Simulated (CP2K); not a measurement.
# NEXAFS of trifluorotoluene from linear-response TDDFT, part 2 of 2

Where do the core excitations of trifluorotoluene lie (C K edge), and which settings decide that?

CP2K 2026.2; core excitations of trifluorotoluene by linear-response TDDFT with core-valence separation.

So far. Step 2 (Geometry): The optimisation converged. Bond lengths (Å): F1–C2 1.368, C2–F3 1.372, C2–F4 1.373, C2–C5 1.507, C5–C6 1.400, C5–C10 1.401, C6–C7 1.397, C7–C8 1.398, C8–C9 1.398, C9–C10 1.395, C–H 1.089.

## Step 4: GW2X correction, C K edge

Level of this step: core excitations by linear-response TDDFT with core-valence separation, all-electron GAPW, PBEh(45%), GW2X correction of the core level (CP2K).

Changed: GW2X switched on. The orbitals of the earlier run with this functional and basis are copied in, so most of the SCF is skipped.

File run.inp:

```
&GLOBAL
  PROJECT mol
  RUN_TYPE ENERGY
  PRINT_LEVEL LOW
  PREFERRED_DIAG_LIBRARY SCALAPACK
&END GLOBAL
&FORCE_EVAL
  &DFT
    BASIS_SET_FILE_NAME EMSL_BASIS_SETS
    POTENTIAL_FILE_NAME POTENTIAL
    AUTO_BASIS RI_XAS MEDIUM
    CHARGE 0
    &MGRID
      CUTOFF 300
      REL_CUTOFF 50
      NGRIDS 5
    &END MGRID
    &QS
      METHOD GAPW
    &END QS
    &POISSON
      PERIODIC NONE
      PSOLVER WAVELET
    &END POISSON
    &SCF
      SCF_GUESS RESTART
      EPS_SCF 1.0E-07
      MAX_SCF 60
    &END SCF
    &XC
      &XC_FUNCTIONAL
        &HYB_GGA_XC_PBEH
          _BETA 0.45
        &END HYB_GGA_XC_PBEH
      &END XC_FUNCTIONAL
      &HF
        FRACTION 0.45
        &MEMORY
          MAX_MEMORY 6000
        &END MEMORY
      &END HF
    &END XC
    &XAS_TDP
      &DONOR_STATES
        DEFINE_EXCITED BY_INDEX
        ATOM_LIST 2 5 6 7 8
        STATE_TYPES 1s 1s 1s 1s 1s
        N_SEARCH 10
        LOCALIZE
      &END DONOR_STATES
      TAMM_DANCOFF T
      N_EXCITED 30
      GRID C 150 200
      &KERNEL
        RI_REGION 3
        &XC_FUNCTIONAL
          &HYB_GGA_XC_PBEH
            _BETA 0.45
          &END HYB_GGA_XC_PBEH
        &END XC_FUNCTIONAL
        &EXACT_EXCHANGE
          FRACTION 0.45
        &END EXACT_EXCHANGE
      &END KERNEL
      &GW2X
      &END GW2X
    &END XAS_TDP
    &LOCALIZE
    &END LOCALIZE
  &END DFT
  &SUBSYS
    &CELL
      ABC 14 14 14
      PERIODIC NONE
    &END CELL
    &TOPOLOGY
      &CENTER_COORDINATES
      &END CENTER_COORDINATES
    &END TOPOLOGY
    &COORD
      F     2.740054    0.355654   -1.148011
      C     2.187737    0.034580    0.061945
      F     2.650041    0.981606    0.940260
      F     2.737922   -1.176663    0.400528
      C     0.681923    0.000064    0.028400
      C     0.009766   -1.181939   -0.302800
      C    -1.386776   -1.193359   -0.342720
      C    -2.109978   -0.031057   -0.058225
      C    -1.433586    1.150222    0.260385
      C    -0.038967    1.169092    0.303864
      H     0.575156   -2.087785   -0.515958
      H    -1.910936   -2.115732   -0.591043
      H    -3.199410   -0.047561   -0.081315
      H    -1.993292    2.057927    0.483801
      H     0.490347    2.084948    0.560891
    &END COORD
    &KIND F
      BASIS_SET aug-cc-pVDZ
      POTENTIAL ALL
    &END KIND
    &KIND C
      BASIS_SET aug-cc-pVDZ
      POTENTIAL ALL
    &END KIND
    &KIND H
      BASIS_SET aug-cc-pVDZ
      POTENTIAL ALL
    &END KIND
  &END SUBSYS
&END FORCE_EVAL
```

Launch:

```
$ OMP_NUM_THREADS=2 cp2k.psmp -i run.inp -o run.out
```

Numbers of over 12 decimals in the logs are rounded to 6 here.

The program printed:

```text
 [... SCF ...]
 Total energy:                                              -568.793801
 [...]
  # Start of calculations for donor state of type 1s for atom   6 of kind C
    The following localized MO(s) have been associated with the donor state(s)
    based on the overlap with the components of a minimal STO basis:
                                             Spin   MO index     overlap(sum)
                                                1          6          0.97311
    The next best overlap for spin 1 is 0.00000 for MO with index    1
    Mulliken population analysis retricted to the associated MO(s) yields:
                                                  Spin  MO index     charge
                                                     1         6      0.971
    - GW2X correction for donor MO with spin  1 and MO index    6:
                             iteration                convergence (eV)
                                     1                       11.098628
                                     2                        2.164526
                                     3                        0.031303
                                     4                        0.000006
      Final GW2X shift for this donor MO (eV):   5.810353
    Calculations done:
    First singlet XAS excitation energy (eV):                287.111985
    Ionization potentials for XPS (GW2X):                    292.622750
  # Start of calculations for donor state of type 1s for atom   7 of kind C
    The following localized MO(s) have been associated with the donor state(s)
    based on the overlap with the components of a minimal STO basis:
                                             Spin   MO index     overlap(sum)
                                                1          9          0.97653
    The next best overlap for spin 1 is 0.00000 for MO with index    1
    Mulliken population analysis retricted to the associated MO(s) yields:
                                                  Spin  MO index     charge
                                                     1         9      0.975
    - GW2X correction for donor MO with spin  1 and MO index    9:
                             iteration                convergence (eV)
[...]
Final GW2X shift for this donor MO (eV):   5.811314
    Calculations done:
    First singlet XAS excitation energy (eV):                287.225882
    Ionization potentials for XPS (GW2X):                    292.475950
  # Computing the RI 3-center Exchange integrals for batch    2(/   3) of 1 atoms of kind: C
  # Start of calculations for donor state of type 1s for atom   8 of kind C
    The following localized MO(s) have been associated with the donor state(s)
    based on the overlap with the components of a minimal STO basis:
                                             Spin   MO index     overlap(sum)
[...]
The next best overlap for spin 1 is 0.00000 for MO with index    1
    Mulliken population analysis retricted to the associated MO(s) yields:
                                                  Spin  MO index     charge
[...]
- GW2X correction for donor MO with spin  1 and MO index    8:
                             iteration                convergence (eV)
[...]
Final GW2X shift for this donor MO (eV):   5.810562
    Calculations done:
    First singlet XAS excitation energy (eV):                287.022903
    Ionization potentials for XPS (GW2X):                    292.529946
  # Computing the RI 3-center Exchange integrals for batch    3(/   3) of 2 atoms of kind: C
  # Start of calculations for donor state of type 1s for atom   2 of kind C
    The following localized MO(s) have been associated with the donor state(s)
    based on the overlap with the components of a minimal STO basis:
                                             Spin   MO index     overlap(sum)
[...]
The next best overlap for spin 1 is 0.00000 for MO with index    1
    Mulliken population analysis retricted to the associated MO(s) yields:
                                                  Spin  MO index     charge
[...]
- GW2X correction for donor MO with spin  1 and MO index    4:
                             iteration                convergence (eV)
[...]
Final GW2X shift for this donor MO (eV):   6.787014
    Calculations done:
    First singlet XAS excitation energy (eV):                295.716902
    Ionization potentials for XPS (GW2X):                    299.974005
  # Start of calculations for donor state of type 1s for atom   5 of kind C
    The following localized MO(s) have been associated with the donor state(s)
    based on the overlap with the components of a minimal STO basis:
                                             Spin   MO index     overlap(sum)
                                                1          5          0.97548
    The next best overlap for spin 1 is 0.00000 for MO with index    1
    Mulliken population analysis retricted to the associated MO(s) yields:
                                                  Spin  MO index     charge
                                                     1         5      0.974
    - GW2X correction for donor MO with spin  1 and MO index    5:
                             iteration                convergence (eV)
[...]
3                        0.030955
                                     4                        0.000005
      Final GW2X shift for this donor MO (eV):   5.566969
    Calculations done:
    First singlet XAS excitation energy (eV):                287.239867
    Ionization potentials for XPS (GW2X):                    292.689088
  !===========================================================================!
  !     End of TDDFPT driven X-rays absorption spectroscopy calculations      !
  !===========================================================================!
 ENERGY| Total FORCE_EVAL ( QS ) energy [hartree]           -566.359165
```

Wall time 90 s (2 threads of Arm Neoverse V1, shared host); peak memory 4.5 GiB; 2.8 min of CPU time.

The closing ENERGY line (-566.359 Ha) differs from the SCF total energy (-568.794 Ha); it is printed after the GW2X step and isn't used here.

Against PBEh(45%) in aug-cc-pVDZ, the leading lines move by +6.79 eV (C2, to 295.72), +5.57 eV (C5, to 287.24), +5.81 eV (C6, to 287.11), +5.81 eV (C7, to 287.23) and +5.81 eV (C8, to 287.02).

| atom | GW2X shift (eV) | core ionisation energy (eV) | leading line (eV) | term value (eV) |
| --- | --- | --- | --- | --- |
| C2 | 6.79 | 299.97 | 295.72 | 4.25 |
| C5 | 5.57 | 292.69 | 287.24 | 5.45 |
| C6 | 5.81 | 292.62 | 287.11 | 5.51 |
| C7 | 5.81 | 292.48 | 287.23 | 5.25 |
| C8 | 5.81 | 292.53 | 287.02 | 5.51 |

## Step 5: Another functional, C K edge

Changed: functional from PBEh(45%) to PBE0.

File run.inp:

```
&GLOBAL
  PROJECT mol
  RUN_TYPE ENERGY
  PRINT_LEVEL LOW
  PREFERRED_DIAG_LIBRARY SCALAPACK
&END GLOBAL
&FORCE_EVAL
  &DFT
    BASIS_SET_FILE_NAME EMSL_BASIS_SETS
    POTENTIAL_FILE_NAME POTENTIAL
    AUTO_BASIS RI_XAS MEDIUM
    CHARGE 0
    &MGRID
      CUTOFF 300
      REL_CUTOFF 50
      NGRIDS 5
    &END MGRID
    &QS
      METHOD GAPW
    &END QS
    &POISSON
      PERIODIC NONE
      PSOLVER WAVELET
    &END POISSON
    &SCF
      SCF_GUESS ATOMIC
      EPS_SCF 1.0E-07
      MAX_SCF 60
    &END SCF
    &XC
      &XC_FUNCTIONAL
        &HYB_GGA_XC_PBEH
        &END HYB_GGA_XC_PBEH
      &END XC_FUNCTIONAL
      &HF
        FRACTION 0.25
        &MEMORY
          MAX_MEMORY 6000
        &END MEMORY
      &END HF
    &END XC
    &XAS_TDP
      &DONOR_STATES
        DEFINE_EXCITED BY_INDEX
        ATOM_LIST 2 5 6 7 8
        STATE_TYPES 1s 1s 1s 1s 1s
        N_SEARCH 10
        LOCALIZE
      &END DONOR_STATES
      TAMM_DANCOFF T
      N_EXCITED 30
      GRID C 150 200
      &KERNEL
        RI_REGION 3
        &XC_FUNCTIONAL
          &HYB_GGA_XC_PBEH
          &END HYB_GGA_XC_PBEH
        &END XC_FUNCTIONAL
        &EXACT_EXCHANGE
          FRACTION 0.25
        &END EXACT_EXCHANGE
      &END KERNEL
    &END XAS_TDP
    &LOCALIZE
    &END LOCALIZE
  &END DFT
  &SUBSYS
    &CELL
      ABC 14 14 14
      PERIODIC NONE
    &END CELL
    &TOPOLOGY
      &CENTER_COORDINATES
      &END CENTER_COORDINATES
    &END TOPOLOGY
    &COORD
      F     2.740054    0.355654   -1.148011
      C     2.187737    0.034580    0.061945
      F     2.650041    0.981606    0.940260
      F     2.737922   -1.176663    0.400528
      C     0.681923    0.000064    0.028400
      C     0.009766   -1.181939   -0.302800
      C    -1.386776   -1.193359   -0.342720
      C    -2.109978   -0.031057   -0.058225
      C    -1.433586    1.150222    0.260385
      C    -0.038967    1.169092    0.303864
      H     0.575156   -2.087785   -0.515958
      H    -1.910936   -2.115732   -0.591043
      H    -3.199410   -0.047561   -0.081315
      H    -1.993292    2.057927    0.483801
      H     0.490347    2.084948    0.560891
    &END COORD
    &KIND F
      BASIS_SET aug-cc-pVDZ
      POTENTIAL ALL
    &END KIND
    &KIND C
      BASIS_SET aug-cc-pVDZ
      POTENTIAL ALL
    &END KIND
    &KIND H
      BASIS_SET aug-cc-pVDZ
      POTENTIAL ALL
    &END KIND
  &END SUBSYS
&END FORCE_EVAL
```

The program printed:

```text
 [... SCF ...]
 Total energy:                                              -568.767317
 [...]
  # Start of calculations for donor state of type 1s for atom   6 of kind C
    The following localized MO(s) have been associated with the donor state(s)
    based on the overlap with the components of a minimal STO basis:
                                             Spin   MO index     overlap(sum)
                                                1          6          0.96720
[...]
Mulliken population analysis retricted to the associated MO(s) yields:
                                                  Spin  MO index     charge
                                                     1         5      0.967
    Calculations done:
    First singlet XAS excitation energy (eV):                275.960651
  !===========================================================================!
  !     End of TDDFPT driven X-rays absorption spectroscopy calculations      !
  !===========================================================================!
 ENERGY| Total FORCE_EVAL ( QS ) energy [hartree]           -568.767317
```

It took 3.3 min on 2 threads; peak memory 4.1 GiB; 6.1 min of CPU time.

Against PBEh(45%) in aug-cc-pVDZ, the leading lines move by -5.71 eV (C5, to 275.96), -5.59 eV (C6, to 275.71), -5.64 eV (C7, to 275.78) and -5.62 eV (C8, to 275.59); the strength of C5's goes from 0.0467 to 0.0353. For C2 the rule picks another line of the list in the two runs, so no shift is given. The next line of C5 over the strength cut lies 3.87 eV higher, against 4.91.

## Step 6: Another basis, C K edge

Changed: basis from aug-cc-pVDZ to aug-pc-1.

File run.inp:

```
&GLOBAL
  PROJECT mol
  RUN_TYPE ENERGY
  PRINT_LEVEL LOW
  PREFERRED_DIAG_LIBRARY SCALAPACK
&END GLOBAL
&FORCE_EVAL
  &DFT
    BASIS_SET_FILE_NAME EMSL_BASIS_SETS
    POTENTIAL_FILE_NAME POTENTIAL
    AUTO_BASIS RI_XAS MEDIUM
    CHARGE 0
    &MGRID
      CUTOFF 300
      REL_CUTOFF 50
      NGRIDS 5
    &END MGRID
    &QS
      METHOD GAPW
    &END QS
    &POISSON
      PERIODIC NONE
      PSOLVER WAVELET
    &END POISSON
    &SCF
      SCF_GUESS ATOMIC
      EPS_SCF 1.0E-07
      MAX_SCF 60
    &END SCF
    &XC
      &XC_FUNCTIONAL
        &HYB_GGA_XC_PBEH
          _BETA 0.45
        &END HYB_GGA_XC_PBEH
      &END XC_FUNCTIONAL
      &HF
        FRACTION 0.45
        &MEMORY
          MAX_MEMORY 6000
        &END MEMORY
      &END HF
    &END XC
    &XAS_TDP
      &DONOR_STATES
        DEFINE_EXCITED BY_INDEX
        ATOM_LIST 2 5 6 7 8
        STATE_TYPES 1s 1s 1s 1s 1s
        N_SEARCH 10
        LOCALIZE
      &END DONOR_STATES
      TAMM_DANCOFF T
      N_EXCITED 30
      GRID C 150 200
      &KERNEL
        RI_REGION 3
        &XC_FUNCTIONAL
          &HYB_GGA_XC_PBEH
            _BETA 0.45
          &END HYB_GGA_XC_PBEH
        &END XC_FUNCTIONAL
        &EXACT_EXCHANGE
          FRACTION 0.45
        &END EXACT_EXCHANGE
      &END KERNEL
    &END XAS_TDP
    &LOCALIZE
    &END LOCALIZE
  &END DFT
  &SUBSYS
    &CELL
      ABC 14 14 14
      PERIODIC NONE
    &END CELL
    &TOPOLOGY
      &CENTER_COORDINATES
      &END CENTER_COORDINATES
    &END TOPOLOGY
    &COORD
      F     2.740054    0.355654   -1.148011
      C     2.187737    0.034580    0.061945
      F     2.650041    0.981606    0.940260
      F     2.737922   -1.176663    0.400528
      C     0.681923    0.000064    0.028400
      C     0.009766   -1.181939   -0.302800
      C    -1.386776   -1.193359   -0.342720
      C    -2.109978   -0.031057   -0.058225
      C    -1.433586    1.150222    0.260385
      C    -0.038967    1.169092    0.303864
      H     0.575156   -2.087785   -0.515958
      H    -1.910936   -2.115732   -0.591043
      H    -3.199410   -0.047561   -0.081315
      H    -1.993292    2.057927    0.483801
      H     0.490347    2.084948    0.560891
    &END COORD
    &KIND F
      BASIS_SET aug-pc-1
      POTENTIAL ALL
    &END KIND
    &KIND C
      BASIS_SET aug-pc-1
      POTENTIAL ALL
    &END KIND
    &KIND H
      BASIS_SET aug-pc-1
      POTENTIAL ALL
    &END KIND
  &END SUBSYS
&END FORCE_EVAL
```

The program printed:

```text
 [... SCF ...]
 Total energy:                                              -568.627596
 [...]
  # Start of calculations for donor state of type 1s for atom   6 of kind C
    The following localized MO(s) have been associated with the donor state(s)
    based on the overlap with the components of a minimal STO basis:
                                             Spin   MO index     overlap(sum)
                                                1          6          0.98682
[...]
Mulliken population analysis retricted to the associated MO(s) yields:
                                                  Spin  MO index     charge
                                                     1         5      0.986
    Calculations done:
    First singlet XAS excitation energy (eV):                281.436280
  !===========================================================================!
  !     End of TDDFPT driven X-rays absorption spectroscopy calculations      !
  !===========================================================================!
 ENERGY| Total FORCE_EVAL ( QS ) energy [hartree]           -568.627596
```

The job ended after 3.3 min (2 threads; peak memory 4.2 GiB; 6.1 min of CPU time).

Against PBEh(45%) in aug-cc-pVDZ, the leading lines move by -0.15 eV (C2, to 288.78), -0.23 eV (C5, to 281.44), -0.20 eV (C6, to 281.10), -0.25 eV (C7, to 281.17) and -0.24 eV (C8, to 280.97); the strength of C2's goes from 0.0470 to 0.0493.

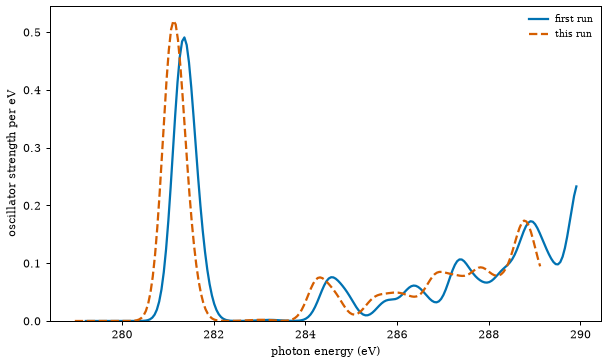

This run beside the first.

## Step 7: The C K edge level by level

| level | exact exchange (%) | C2 (eV) | C5 (eV) | C6 (eV) | C7 (eV) | C8 (eV) |
| --- | --- | --- | --- | --- | --- | --- |
| PBE0 | 25 | 284.87* | 275.96 | 275.71 | 275.78 | 275.59 |
| PBEh(45%) | 45 | 288.93 | 281.67 | 281.30 | 281.42 | 281.21 |
| PBEh(45%) + GW2X | 45 | 295.72 | 287.24 | 287.11 | 287.23 | 287.02 |

Leading lines; a star marks one with a weaker line over the strength cut below it.

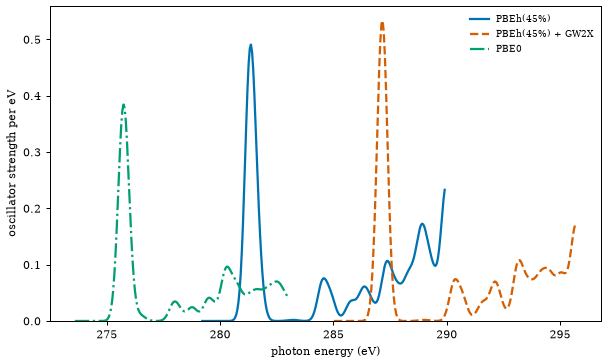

The spectrum at each level.

## Step 8: Results

- C 1s ionisation energy, PBEh(45%) + GW2X: C2 299.97, C5 292.69, C6 292.62, C7 292.48 and C8 292.53 eV
- C K edge, leading lines, PBEh(45%) + GW2X: C2 295.72 eV, C5 287.24 eV, C6 287.11 eV, C7 287.23 eV and C8 287.02 eV

What this shows: At PBEh(45%) + GW2X the leading lines run from C8 (bonded to 2 C and H) to C2 (bonded to C and 3 F) over 8.70 eV. Lines are vertical, at one geometry, with no vibrational structure. GW2X ionisation energies and lines can be off by 1 to 2 eV either way, and a good line position may hide errors that cancel. These values hold no scalar relativity, about 0.1 eV for C 1s. Rydberg lines, and the discretised continuum above threshold, depend on the basis and the box.

[Banner, clock and machine lines of the logs are left out without a mark of their own.]

[Logs are printed without paths, hosts, clocks, repeated set-up lines and the standing remarks that a program may print on its own settings, such as how far it seeks lower states.]

[Hosts, paths, dates, database ids (printed as entryN), source tags and the programs' standing remarks are cut or masked in the printed files.]
